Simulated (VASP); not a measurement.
# K: formation energy of a vacancy on the K site, part 3 of 3

Wanted: what a vacancy on the K site costs in K and how the lattice relaxes round it.

VASP 6.6.1; PBEsol; plane waves and PAW (K_pv).

So far. Step 2 (The host at zero pressure): The start already met the threshold, so nothing moved. Step 3 (The perfect supercell): The host is treated as a metal, as its relaxation found a gap under 0.3 eV or none, and only the neutral defect is run.

### 4. The defect cell

System of this step: K. The cell holds 53 atoms: 53 K. Its edges and angles: a = 15.690 Å, b = 15.690 Å, c = 15.690 Å, α = 90.0°, β = 90.0°, γ = 90.0°. It derives from K. Nearest the centre at fractional (0.000, 0.000, 0.000): K5 at 4.53 Å, K33 at 4.53 Å, K28 at 4.53 Å, K11 at 4.53 Å, K53 at 4.53 Å, K51 at 4.53 Å, K41 at 4.53 Å, K37 at 4.53 Å.

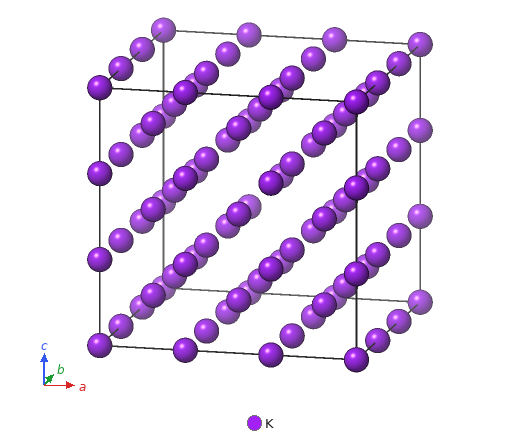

The cell of this step (potassium purple). Some periodic images of atoms are drawn too.

The host is treated as a metal, since its gap is under 0.3 eV or closed. The run keeps 48 symmetry operations, which cuts the number of k-points but bars distortions that break them. The atoms relax at the host's fixed cell.

INCAR

```
SYSTEM = K
PREC = Normal
ENCUT = 300
EDIFF = 1E-05
NELM = 120
ISMEAR = 1
SIGMA = 0.2
LREAL = Auto
ALGO = Fast
GGA = PS
NBANDS = 224
LORBIT = 11
LWAVE = .FALSE.
LCHARG = .TRUE.
KPAR = 4
NCORE = 2
IBRION = 2
NSW = 50
ISIF = 2
EDIFFG = -0.03
POTIM = 0.4
MAXMIX = 40
ISYM = 2
```

POSCAR

```
K
1.0
   15.6900000000      0.0000000000      0.0000000000
    0.0000000000     15.6900000000      0.0000000000
    0.0000000000      0.0000000000     15.6900000000
K
53
Direct
    0.3333333300      0.0000000000      0.0000000000
    0.6666666700      0.0000000000      0.0000000000
    0.0000000000      0.3333333300      0.0000000000
    0.0000000000      0.0000000000      0.3333333300
    0.1666666700      0.1666666700      0.1666666700
    0.3333333300      0.3333333300      0.0000000000
    0.3333333300      0.0000000000      0.3333333300
    0.5000000000      0.1666666700      0.1666666700
    0.6666666700      0.3333333300      0.0000000000
    0.6666666700      0.0000000000      0.3333333300
    0.8333333300      0.1666666700      0.1666666700
    0.0000000000      0.6666666700      0.0000000000
    0.0000000000      0.3333333300      0.3333333300
    0.1666666700      0.5000000000      0.1666666700
    0.3333333300      0.6666666700      0.0000000000
    0.0000000000      0.0000000000      0.6666666700
    0.1666666700      0.1666666700      0.5000000000
    0.3333333300      0.3333333300      0.3333333300
    0.5000000000      0.5000000000      0.1666666700
    0.6666666700      0.6666666700      0.0000000000
    0.3333333300      0.0000000000      0.6666666700
    0.5000000000      0.1666666700      0.5000000000
    0.6666666700      0.3333333300      0.3333333300
    0.8333333300      0.5000000000      0.1666666700
    0.6666666700      0.0000000000      0.6666666700
    0.8333333300      0.1666666700      0.5000000000
    0.0000000000      0.6666666700      0.3333333300
    0.1666666700      0.8333333300      0.1666666700
    0.0000000000      0.3333333300      0.6666666700
    0.1666666700      0.5000000000      0.5000000000
    0.3333333300      0.6666666700      0.3333333300
    0.5000000000      0.8333333300      0.1666666700
    0.1666666700      0.1666666700      0.8333333300
    0.3333333300      0.3333333300      0.6666666700
    0.5000000000      0.5000000000      0.5000000000
    0.6666666700      0.6666666700      0.3333333300
    0.8333333300      0.8333333300      0.1666666700
    0.5000000000      0.1666666700      0.8333333300
    0.6666666700      0.3333333300      0.6666666700
    0.8333333300      0.5000000000      0.5000000000
    0.8333333300      0.1666666700      0.8333333300
    0.0000000000      0.6666666700      0.6666666700
    0.1666666700      0.8333333300      0.5000000000
    0.1666666700      0.5000000000      0.8333333300
    0.3333333300      0.6666666700      0.6666666700
    0.5000000000      0.8333333300      0.5000000000
    0.5000000000      0.5000000000      0.8333333300
    0.6666666700      0.6666666700      0.6666666700
    0.8333333300      0.8333333300      0.5000000000
    0.8333333300      0.5000000000      0.8333333300
    0.1666666700      0.8333333300      0.8333333300
    0.5000000000      0.8333333300      0.8333333300
    0.8333333300      0.8333333300      0.8333333300
```

KPOINTS

```
Automatic mesh
0
Monkhorst-Pack
3 3 3
0 0 0
```

PAW data sets: K_pv (PBE family, release 64).

Run with:

```sh
mpirun -np 8 vasp_std
```

What it wrote:

```text
[banner, memory and clock lines left out]
running    8 mpi-ranks, on    1 nodes
 distrk:  each k-point on    2 cores,    4 groups
 distr:  one band on    2 cores,    1 groups

 POSCAR found type information on POSCAR K
 POSCAR found :  1 types and      53 ions
 [... a notice as in an earlier step ...]

 LDA part: xc-table for (Slater+PW92), standard interpolation
 POSCAR, INCAR and KPOINTS ok, starting setup
 FFT: planning ... GRIDC
 FFT: planning ... GRID_SOFT
 FFT: planning ... GRID
 WAVECAR not read
 entering main loop
       N       E                     dE             d eps       ncg     rms          rms(c)
DAV:   1     0.111435266703E+04    0.11144E+04   -0.12157E+05  2328   0.851E+02
DAV:   2    -0.954858644957E+01   -0.11239E+04   -0.10937E+04  2016   0.211E+02
DAV:   3    -0.566021786660E+02   -0.47054E+02   -0.44740E+02  2136   0.291E+01
DAV:   4    -0.586025331345E+02   -0.20004E+01   -0.19777E+01  2032   0.448E+00
DAV:   5    -0.587311318511E+02   -0.12860E+00   -0.12849E+00  2168   0.858E-01    0.937E+00
RMM:   6    -0.586076942882E+02    0.12344E+00   -0.19071E-01  2060   0.707E-01    0.582E+00
RMM:   7    -0.585898726279E+02    0.17822E-01   -0.30896E-01  2051   0.104E+00    0.675E-01
RMM:   8    -0.585924829158E+02   -0.26103E-02   -0.24673E-02  2065   0.309E-01    0.303E-01
RMM:   9    -0.585920624131E+02    0.42050E-03   -0.66461E-03  1975   0.176E-01    0.988E-02
RMM:  10    -0.585918833512E+02    0.17906E-03   -0.10871E-03  2052   0.567E-02    0.380E-02
RMM:  11    -0.585919880778E+02   -0.10473E-03   -0.31269E-04  2020   0.435E-02    0.137E-02
RMM:  12    -0.585919865340E+02    0.15438E-05   -0.52461E-05  1399   0.143E-02
   1 F= -.58591987E+02 E0= -.58611817E+02  d E =-.585920E+02
 curvature:   0.00 expect dE= 0.000E+00 dE for cont linesearch  0.000E+00
 trial: gam= 0.00000 g(F)=  0.705E-03 g(S)=  0.000E+00 ort = 0.000E+00 (trialstep = 0.100E+01)
 search vector abs. value=  0.705E-03
 bond charge predicted
       N       E                     dE             d eps       ncg     rms          rms(c)
DAV:   1    -0.585926495248E+02   -0.66145E-03   -0.43020E-02  1936   0.258E-01    0.116E-02
RMM:   2    -0.585926904992E+02   -0.40974E-04   -0.38611E-04  1833   0.327E-02    0.537E-03
RMM:   3    -0.585926936322E+02   -0.31329E-05   -0.60823E-05  1274   0.142E-02
   2 F= -.58592694E+02 E0= -.58612534E+02  d E =-.707098E-03
[...]
3 F= -.58594753E+02 E0= -.58614614E+02  d E =-.276663E-02
 curvature:  -2.77 expect dE=-0.135E-02 dE for cont linesearch -0.134E-02
 ZBRENT: increasing intervall
 opt :  10.0000  next Energy=   -58.597961 (dE=-0.597E-02)
 bond charge predicted
       N       E                     dE             d eps       ncg     rms          rms(c)
DAV:   1    -0.585969683860E+02   -0.22224E-02   -0.15504E+00  1904   0.155E+00    0.464E-02
RMM:   2    -0.585982379988E+02   -0.12696E-02   -0.12983E-02  2055   0.189E-01    0.179E-02
RMM:   3    -0.585984344131E+02   -0.19641E-03   -0.19962E-03  2046   0.827E-02    0.167E-03
RMM:   4    -0.585984733091E+02   -0.38896E-04   -0.38974E-04  1757   0.363E-02    0.579E-03
RMM:   5    -0.585984817758E+02   -0.84667E-05   -0.85367E-05  1254   0.171E-02
   4 F= -.58598482E+02 E0= -.58618382E+02  d E =-.649524E-02
 curvature:  -6.63 expect dE=-0.223E-02 dE for cont linesearch -0.220E-02
 trial: gam=-0.20929 g(F)=  0.336E-03 g(S)=  0.000E+00 ort = 0.484E-03 (trialstep = 0.280E+01)
 search vector abs. value=  0.164E-03
 reached required accuracy - stopping structural energy minimisation
```

Elapsed: 3.7 min, on 8 MPI ranks of Intel Xeon 6975P-C (Granite Rapids), shared host; peak memory 6.8 GiB.

OUTCAR, selected parts (step 4):

```text
The static configuration has the point symmetry O_h .

 Found      4 irreducible k-points:

   k-points           NKPTS =      4   k-points in BZ     NKDIM =      4   number of bands    NBANDS=    224

   NELECT =     371.0000    total number of electrons

 E-fermi :  -1.2308

 k-point     1 :       0.0000    0.0000    0.0000
  band No.  band energies     occupation
    ...
    182      -1.4730      2.07086
    183      -1.4503      2.06505
    184      -1.4503      2.06505
    185      -1.4503      2.06505
    186      -1.3671      1.90672
    187      -0.9181     -0.04953
    188      -0.9181     -0.04953
    189      -0.9140     -0.04761
    190      -0.9140     -0.04761
    191      -0.9140     -0.04761
    ...

 k-point     2 :       0.3333    0.0000    0.0000
  band No.  band energies     occupation
    ...
    179      -1.6216      2.01849
    180      -1.6129      2.02110
    181      -1.6129      2.02110
    182      -1.5947      2.02737
    183      -1.5192      2.06027
    184      -1.0494     -0.02520
    185      -1.0418     -0.03688
    186      -1.0418     -0.03688
    187      -1.0306     -0.05046
    188      -1.0164     -0.06210
    ...

  Total       -1.3569931     -1.3569931     -1.3569931      0.0000000      0.0000000     -0.0000000
  in kB       -0.5628846     -0.5628846     -0.5628846      0.0000000      0.0000000     -0.0000000
  external PRESSURE =      -0.5628846 kB  Pullay stress =       0.0000000 kB

 POSITION                                       TOTAL-FORCE (eV/Angst)
 -----------------------------------------------------------------------------------
      5.24072      0.00000     15.69000         0.019636     -0.000000      0.000000
     10.44928      0.00000     15.69000        -0.019636     -0.000000     -0.000000
      0.00000      5.24072     15.69000        -0.000000      0.019636      0.000000
      0.00000      0.00000      5.24072        -0.000000     -0.000000      0.019636
      2.60586      2.60586      2.60586        -0.016229     -0.016229     -0.016229
      5.23063      5.23063     15.69000        -0.000069     -0.000069     -0.000000
      5.23063      0.00000      5.23063        -0.000069     -0.000000     -0.000069
      7.84500      2.61425      2.61425        -0.000000     -0.000347     -0.000347
     10.45937      5.23063     15.69000         0.000069     -0.000069     -0.000000
     10.45937      0.00000      5.23063         0.000069     -0.000000     -0.000069
     13.08414      2.60586      2.60586         0.016229     -0.016229     -0.016229
      0.00000     10.44928     15.69000        -0.000000     -0.019636     -0.000000
      0.00000      5.23063      5.23063        -0.000000     -0.000069     -0.000069
      2.61425      7.84500      2.61425        -0.000347     -0.000000     -0.000347
      5.23063     10.45937     15.69000        -0.000069      0.000069      0.000000
      0.00000      0.00000     10.44928        -0.000000     -0.000000     -0.019636
      2.61425      2.61425      7.84500        -0.000347     -0.000347      0.000000
      5.22989      5.22989      5.22989        -0.001675     -0.001675     -0.001675
      7.84500      7.84500      2.61470        -0.000000     -0.000000     -0.000464
     10.45937     10.45937     15.69000         0.000069      0.000069      0.000000
      5.23063      0.00000     10.45937        -0.000069     -0.000000      0.000069
      7.84500      2.61470      7.84500        -0.000000     -0.000464     -0.000000
     10.46011      5.22989      5.22989         0.001675     -0.001675     -0.001675
     13.07575      7.84500      2.61425         0.000347     -0.000000     -0.000347
     10.45937      0.00000     10.45937         0.000069     -0.000000      0.000069
     13.07575      2.61425      7.84500         0.000347     -0.000347      0.000000
      0.00000     10.45937      5.23063        -0.000000      0.000069     -0.000069
      2.60586     13.08414      2.60586        -0.016229      0.016229     -0.016229
      0.00000      5.23063     10.45937        -0.000000     -0.000069      0.000069
      2.61470      7.84500      7.84500        -0.000464     -0.000000     -0.000000
      5.22989     10.46011      5.22989        -0.001675      0.001675     -0.001675
      7.84500     13.07575      2.61425        -0.000000      0.000347     -0.000347
      2.60586      2.60586     13.08414        -0.016229     -0.016229      0.016229
      5.22989      5.22989     10.46011        -0.001675     -0.001675      0.001675
      7.84500      7.84500      7.84500        -0.000000     -0.000000      0.000000
     10.46011     10.46011      5.22989         0.001675      0.001675     -0.001675
     13.08414     13.08414      2.60586         0.016229      0.016229     -0.016229
      7.84500      2.61425     13.07575        -0.000000     -0.000347      0.000347
[...]
-----------------------------------------------------------------------------------
    total drift:                                0.000000      0.000000      0.000000

  FREE ENERGIE OF THE ION-ELECTRON SYSTEM (eV)
  ---------------------------------------------------
  free  energy   TOTEN  =       -58.5984817758 eV

  energy  without entropy=      -58.6581838941  energy(sigma->0) =      -58.61838248

 total charge
# of ion       s       p       d       tot
------------------------------------------
    1        0.154   6.013   0.011   6.177
    2        0.154   6.013   0.011   6.177
    3        0.154   6.013   0.011   6.177
    4        0.154   6.013   0.011   6.177
    5        0.149   6.007   0.010   6.167
    6        0.150   6.015   0.012   6.177
    7        0.150   6.015   0.012   6.177
    8        0.150   6.014   0.012   6.176
    9        0.150   6.015   0.012   6.177
   10        0.150   6.015   0.012   6.177
   11        0.149   6.007   0.010   6.167
   12        0.154   6.013   0.011   6.177
   13        0.150   6.015   0.012   6.177
   14        0.150   6.014   0.012   6.176
   15        0.150   6.015   0.012   6.177
   16        0.154   6.013   0.011   6.177
   17        0.150   6.014   0.012   6.176
   18        0.151   6.014   0.012   6.176
   19        0.151   6.015   0.011   6.177
   20        0.150   6.015   0.012   6.177
   21        0.150   6.015   0.012   6.177
   22        0.151   6.015   0.011   6.177
   23        0.151   6.014   0.012   6.176
   24        0.150   6.014   0.012   6.176
   25        0.150   6.015   0.012   6.177
   26        0.150   6.014   0.012   6.176
   27        0.150   6.015   0.012   6.177
   28        0.149   6.007   0.010   6.167
   29        0.150   6.015   0.012   6.177
   30        0.151   6.015   0.011   6.177
   31        0.151   6.014   0.012   6.176
   32        0.150   6.014   0.012   6.176
   33        0.149   6.007   0.010   6.167
   34        0.151   6.014   0.012   6.176
   35        0.152   6.013   0.012   6.177
   36        0.151   6.014   0.012   6.176
   37        0.149   6.007   0.010   6.167
[...]
--------------------------------------------------
tot          7.991 318.703   0.599 327.292

[... 7 parts as in an earlier step ...]

[... 4 further parts left out ...]
```

The steps of the relaxation:

| step | energy less that of the first step (eV) | largest force (eV/Å) |
| --- | --- | --- |
| 1 | 0.0000 | 0.0410 |
| 2 | -0.0007 | 0.0371 |
| 3 | -0.0028 | 0.0325 |
| 4 | -0.0065 | 0.0281 |

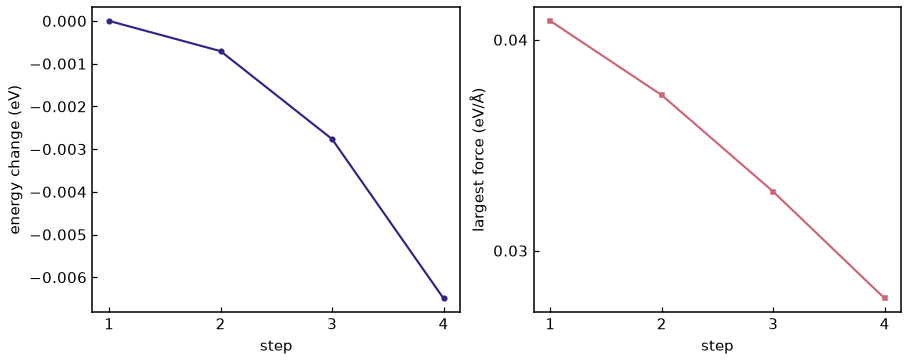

Energy and largest force along the relaxation.

The atoms that moved most (Å):

| atom | dx | dy | dz | length |
| --- | --- | --- | --- | --- |
| K53 | 0.009 | 0.009 | 0.009 | 0.016 |
| K51 | -0.009 | 0.009 | 0.009 | 0.016 |
| K41 | 0.009 | -0.009 | 0.009 | 0.016 |
| K37 | 0.009 | 0.009 | -0.009 | 0.016 |
| K33 | -0.009 | -0.009 | 0.009 | 0.016 |
| K28 | -0.009 | 0.009 | -0.009 | 0.016 |
| K11 | 0.009 | -0.009 | -0.009 | 0.016 |
| K5 | -0.009 | -0.009 | -0.009 | 0.016 |

Numbers from this step:

| Item | Value |
| --- | --- |
| electronic cycles | 24 |
| electrons | 371 |
| free energy (TOTEN) | -58.5985 eV |
| energy at zero smearing | -58.6184 eV |
| Fermi energy | -1.231 eV |

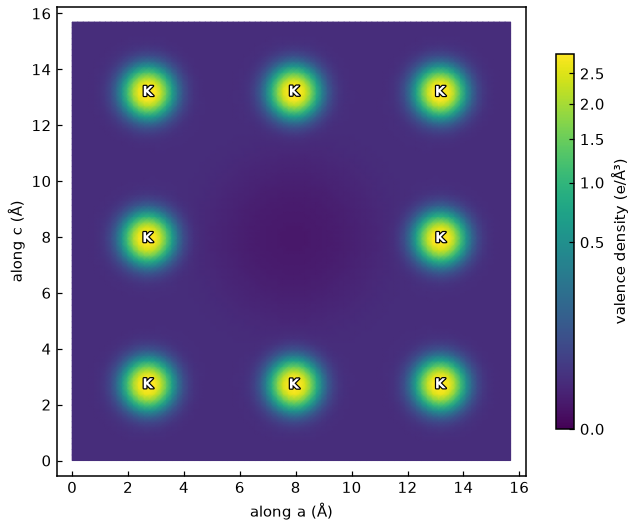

Valence density in the ac plane at fractional y = 0.000, through the centre, with atoms of K within 0.45 Å of it. It is the smooth field of the valence electrons, not physical close to the nuclei. The colour scale is stretched toward low values.

The run ended after 4 ionic steps, 0.006 eV below its first step, once the forces on the free atoms met EDIFFG = -0.03.

The 8 first neighbours (K) lie 4.53 Å from the site in the perfect crystal and 4.51 Å on average after the relaxation (-0.3 %).

### 5. Formation energies

This step: point defect, PBEsol; plane waves and PAW (VASP 6.6.1).

This step runs nothing: it gathers the runs above.

This step gave:

```
formation energy of the neutral defect : 0.3938 eV
```

Formation energy:

| formation energy (eV) | largest move (Å) |
| --- | --- |
| 0.3938 | 0.01584 |

E_f is E(defect cell) less E(perfect cell), corrected for the atoms exchanged with their references.

References, in eV an atom: K -1.113 (the host). They were run at the supercell's cutoff and functional, without U, and count each element from its own phase.

### 6. What came out

```json
{"formation energy at charge 0": "0.394 eV"}
```

**Reading.** A vacancy on the K site costs 0.39 eV, with every exchanged atom at the energy of its element. The 8 first neighbours (K) lie 4.53 Å from the site in the perfect crystal and 4.51 Å on average after the relaxation (-0.3 %). With metallic smearing the value can move by tenths of an eV with the k mesh. The supercell of 54 atoms is small, so interactions between images remain.

[Lines on the potential files, build, host, timing and source positions are cut from VASP's logs without a mark.]

[Logs are printed without paths, hosts, clocks, repeated set-up lines and the standing remarks that a program may print on its own settings, such as how far it seeks lower states.]

[Hosts, paths, dates, database ids (printed as entryN), source tags and the programs' standing remarks are cut or masked in the printed files.]

[Runs that stopped without an error message from VASP are left out.]

[In band tables of VASP the shares of atoms and orbitals are scaled to a sum of 1 inside the atoms' spheres.]
